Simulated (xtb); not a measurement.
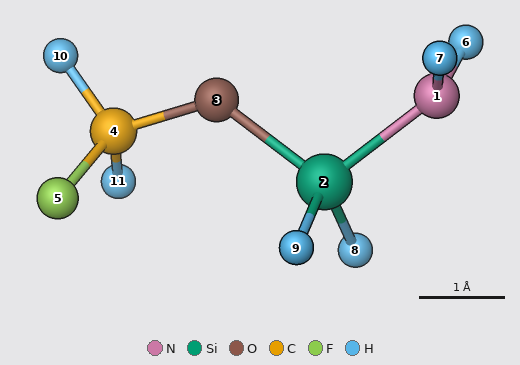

*The input geometry (ball-and-stick view, seen at a tilt; atoms are numbered from 1 in the order of the input).*

Bond lengths as drawn: C–F 1.37 Å, C–H 1.10 Å, C–O 1.35 Å, H–N 1.01 Å, H–Si 1.46 Å, N–Si 1.71 Å and O–Si 1.65 Å.

## CH6FNOSi: geometry relaxation (part 1 of 4)

- system: CH6FNOSi
- method: GFN0-xTB (xtb 6.7.1 later snapshot)

The geometry comes from this level: GFN2-xTB.

**The program's output**
```
* xtb version 6.7.1
   ID    Z sym.   atoms
    1    7 n      1
    2   14 si     2
    3    8 o      3
    4    6 c      4
    5    9 f      5
    6    1 h      6-11

           -------------------------------------------------
          |                Calculation Setup                |
           -------------------------------------------------

          program call               : xtb coord --gfn 0 --ohess
          coordinate file            : coord
          omp threads                :                     1

           -------------------------------------------------
          |                 G F N 0 - x T B                 |
           -------------------------------------------------

      * Hamiltonian:
        H0-scaling (s, p, d)           2.000000    2.486800    2.270000
        zeta-weighting                 1.000000
      * Dispersion:
        s8                             2.850000
        a1                             0.800000
        a2                             4.600000
        s9                             0.000000
      * Repulsion:
        kExp                           1.500000
        rExp                           1.000000
      * Coulomb:
        alpha                          0.000000
        third order                    atomic
        anisotropic                    false
      * Polar bond correction:
        rad-shift                      0.053700
        strength                      -0.012900
        en-exp                         3.484700
        en-scale                       0.509700

          ...................................................
          :                      SETUP                      :
          :.................................................:
          :  # basis functions                  38          :
          :  # atomic orbitals                  37          :
          :  # shells                           23          :
          :  # electrons                        32          :
          :  electronic temp.          300.0000000     K    :
          :  accuracy                    1.0000000          :
          :  -> integral cutoff          0.2500000E+02      :
          :  -> integral neglect         0.1000000E-07      :
          ...................................................
  Checking positiv definite overlap ...  done.

         #    Occupation            Energy/Eh            Energy/eV
      -------------------------------------------------------------
         1        2.0000           -0.8150494             -22.1786
       ...           ...                  ...                  ...
        10        2.0000           -0.4876124             -13.2686
        11        2.0000           -0.4771223             -12.9832
        12        2.0000           -0.4530947             -12.3293
        13        2.0000           -0.4423482             -12.0369
        14        2.0000           -0.4360897             -11.8666
        15        2.0000           -0.4308746             -11.7247
        16        2.0000           -0.4184277             -11.3860 (HOMO)
        17                         -0.2127914              -5.7903 (LUMO)
        18                         -0.1965701              -5.3489
        19                         -0.1888688              -5.1394
        20                         -0.1739111              -4.7324
        21                         -0.1315432              -3.5795
       ...                                ...                  ...
        37                          0.7934192              21.5900
      -------------------------------------------------------------
                  HL-Gap            0.2056363 Eh            5.5956 eV
             Fermi-level            0.0000000 Eh            0.0000 eV

 EHT (total)                   0 d,  0 h,  0 min,  0.003 sec
 EHT setup                      ...        0 min,  0.000 sec (  2.350%)
 Coordination number            ...        0 min,  0.000 sec (  0.969%)
 EEQ model density              ...        0 min,  0.000 sec (  1.447%)
 D4 Dispersion                  ...        0 min,  0.000 sec (  4.944%)
 Integral evaluation            ...        0 min,  0.001 sec ( 27.167%)
 Cholesky factorization         ...        0 min,  0.000 sec (  2.019%)
 Zeroth order Hamiltonian       ...        0 min,  0.000 sec ( 15.412%)
 Gradient calculation           ...        0 min,  0.001 sec ( 42.518%)

         :::::::::::::::::::::::::::::::::::::::::::::::::::::
         ::                     SUMMARY                     ::
         :::::::::::::::::::::::::::::::::::::::::::::::::::::
         :: total energy             -17.348249162502 Eh    ::
         :: gradient norm              0.047631266095 Eh/a0 ::
         :: HOMO-LUMO gap              5.595648651752 eV    ::
         ::.................................................::
         :: H0 energy                -17.286260583607 Eh    ::
         :: repulsion energy           0.151655376265 Eh    ::
         :: electrostat energy        -0.187548243532 Eh    ::
         :: -> Gsolv                   0.000000000000 Eh    ::
         ::    -> Gsasa                0.000000000000 Eh    ::
         ::    -> Gshift               0.000000000000 Eh    ::
         :: dispersion energy         -0.002451432339 Eh    ::
         :: short-range corr.         -0.023644279288 Eh    ::
         :: add. restraining           0.000000000000 Eh    ::
         :: total charge              -0.000000000000 e     ::
         :::::::::::::::::::::::::::::::::::::::::::::::::::::

      -----------------------------------------------------------
     |                   =====================                   |
     |                        A N C O P T                        |
     |                   =====================                   |
     |               Approximate Normal Coordinate               |
     |                Rational Function Optimizer                |
      -----------------------------------------------------------

          ...................................................
          :                      SETUP                      :
          :.................................................:
          :   optimization level            normal          :
          :   max. optcycles                   200          :
          :   ANC micro-cycles                  20          :
          :   degrees of freedom                27          :
          :.................................................:
          :   RF solver                   davidson          :
          :   write xtbopt.log                true          :
          :   linear?                        false          :
          :   energy convergence         0.5000000E-05 Eh   :
          :   grad. convergence          0.1000000E-02 Eh/α :
          :   maximum RF displ.          1.0000000          :
          :   Hlow (freq-cutoff)         0.1000000E-01      :
          :   Hmax (freq-cutoff)         5.0000000          :
          :   S6 in model hess.         20.0000000          :
          ...................................................

generating ANC from exact Hessian ...
Using Lindh-Hessian (1995)
 Shifting diagonal of input Hessian by    5.9636831585412678E-003
 Lowest  eigenvalues of input Hessian
    0.000000    0.000000    0.000000    0.000000    0.000000    0.000000
    0.010000    0.018007    0.019741    0.025286    0.029288    0.033591
    0.038072    0.059848    0.063447    0.120790    0.136110    0.144774
 Highest eigenvalues
    1.126694    1.236851    1.394597    1.495709    1.607462    1.930895

........................................................................
.............................. CYCLE    1 ..............................
........................................................................
     Diagonalization            ...        0 min,  0.000 sec
 * total energy  :   -17.3482492 Eh     change        0.0000000E+00 Eh
   gradient norm :     0.0476313 Eh/α   predicted     0.0000000E+00 (   0.00%)
   displ. norm   :     0.1111634 α      lambda       -0.2380131E-02
   maximum displ.:     0.0463648 α      in ANC's #8, #3, #7, ...

........................................................................
.............................. CYCLE    2 ..............................
........................................................................
     Diagonalization            ...        0 min,  0.000 sec
 * total energy  :   -17.3500617 Eh     change       -0.1812563E-02 Eh
   gradient norm :     0.0322052 Eh/α   predicted    -0.1204769E-02 ( -33.53%)
   displ. norm   :     0.1516290 α      lambda       -0.2070836E-02
   maximum displ.:     0.0797719 α      in ANC's #8, #2, #3, ...

........................................................................
.............................. CYCLE    3 ..............................
........................................................................
     Diagonalization            ...        0 min,  0.000 sec
 * total energy  :   -17.3513396 Eh     change       -0.1277897E-02 Eh
   gradient norm :     0.0142021 Eh/α   predicted    -0.1059223E-02 ( -17.11%)
   displ. norm   :     0.0916568 α      lambda       -0.4425475E-03
   maximum displ.:     0.0506982 α      in ANC's #5, #2, #8, ...

........................................................................
.............................. CYCLE    4 ..............................
........................................................................
     Diagonalization            ...        0 min,  0.000 sec
 * total energy  :   -17.3516512 Eh     change       -0.3115556E-03 Eh
   gradient norm :     0.0087704 Eh/α   predicted    -0.2231325E-03 ( -28.38%)
   displ. norm   :     0.1001279 α      lambda       -0.2784489E-03
   maximum displ.:     0.0708583 α      in ANC's #5, #2, #7, ...

........................................................................
.............................. CYCLE    5 ..............................
........................................................................
     Diagonalization            ...        0 min,  0.000 sec
 * total energy  :   -17.3518379 Eh     change       -0.1866790E-03 Eh
   gradient norm :     0.0064507 Eh/α   predicted    -0.1406194E-03 ( -24.67%)
   displ. norm   :     0.0774985 α      lambda       -0.1297631E-03
   maximum displ.:     0.0573499 α      in ANC's #5, #2, #7, ...

........................................................................
.............................. CYCLE    6 ..............................
........................................................................
     Diagonalization            ...        0 min,  0.000 sec
 * total energy  :   -17.3519293 Eh     change       -0.9139378E-04 Eh
   gradient norm :     0.0050998 Eh/α   predicted    -0.6527228E-04 ( -28.58%)
   displ. norm   :     0.0689486 α      lambda       -0.8435519E-04
   maximum displ.:     0.0451489 α      in ANC's #5, #2, #3, ...

........................................................................
.............................. CYCLE    7 ..............................
........................................................................
     Diagonalization            ...        0 min,  0.000 sec
 * total energy  :   -17.3519872 Eh     change       -0.5790352E-04 Eh
   gradient norm :     0.0035875 Eh/α   predicted    -0.4237801E-04 ( -26.81%)
   displ. norm   :     0.0510853 α      lambda       -0.4700187E-04
   maximum displ.:     0.0296687 α      in ANC's #3, #5, #2, ...

........................................................................
.............................. CYCLE    8 ..............................
........................................................................
     Diagonalization            ...        0 min,  0.000 sec
 * total energy  :   -17.3520196 Eh     change       -0.3243920E-04 Eh
   gradient norm :     0.0021617 Eh/α   predicted    -0.2356027E-04 ( -27.37%)
   displ. norm   :     0.0411144 α      lambda       -0.2498436E-04
   maximum displ.:     0.0311510 α      in ANC's #3, #2, #9, ...

........................................................................
.............................. CYCLE    9 ..............................
........................................................................
     Diagonalization            ...        0 min,  0.000 sec
 * total energy  :   -17.3520362 Eh     change       -0.1658735E-04 Eh
   gradient norm :     0.0013569 Eh/α   predicted    -0.1251360E-04 ( -24.56%)
   displ. norm   :     0.0465337 α      lambda       -0.9961366E-05
   maximum displ.:     0.0389696 α      in ANC's #3, #2, #9, ...

........................................................................
.............................. CYCLE   10 ..............................
........................................................................
     Diagonalization            ...        0 min,  0.000 sec
 * total energy  :   -17.3520445 Eh     change       -0.8348322E-05 Eh
   gradient norm :     0.0014557 Eh/α   predicted    -0.4983291E-05 ( -40.31%)
   displ. norm   :     0.0242394 α      lambda       -0.4624710E-05
   maximum displ.:     0.0213296 α      in ANC's #3, #2, #1, ...

........................................................................
.............................. CYCLE   11 ..............................
........................................................................
     Diagonalization            ...        0 min,  0.000 sec
 * total energy  :   -17.3520503 Eh     change       -0.5813267E-05 Eh
   gradient norm :     0.0011157 Eh/α   predicted    -0.2312373E-05 ( -60.22%)
   displ. norm   :     0.0929787 α      lambda       -0.1281252E-04
   maximum displ.:     0.0833537 α      in ANC's #3, #2, #1, ...

........................................................................
.............................. CYCLE   12 ..............................
........................................................................
     Diagonalization            ...        0 min,  0.000 sec
 * total energy  :   -17.3520627 Eh     change       -0.1232599E-04 Eh
   gradient norm :     0.0013325 Eh/α   predicted    -0.6432475E-05 ( -47.81%)
   displ. norm   :     0.0657107 α      lambda       -0.7730005E-05
   maximum displ.:     0.0567219 α      in ANC's #3, #1, #5, ...

........................................................................
.............................. CYCLE   13 ..............................
........................................................................
     Diagonalization            ...        0 min,  0.000 sec
 * total energy  :   -17.3520698 Eh     change       -0.7155124E-05 Eh
   gradient norm :     0.0013529 Eh/α   predicted    -0.3873195E-05 ( -45.87%)
   displ. norm   :     0.1059350 α      lambda       -0.9447534E-05
   maximum displ.:     0.0954075 α      in ANC's #3, #1, #2, ...

........................................................................
.............................. CYCLE   14 ..............................
........................................................................
     Diagonalization            ...        0 min,  0.000 sec
 * total energy  :   -17.3520775 Eh     change       -0.7694851E-05 Eh
   gradient norm :     0.0016449 Eh/α   predicted    -0.4748588E-05 ( -38.29%)
   displ. norm   :     0.0385576 α      lambda       -0.6773606E-05
   maximum displ.:     0.0245972 α      in ANC's #3, #1, #2, ...
```

Cost: the xtb run behind this (11 atoms in its input) took 0.28 s of wall time on one thread of Arm Neoverse N1. Command: `xtb coord --gfn 0 --ohess > coord.out`. The host was shared with other jobs.
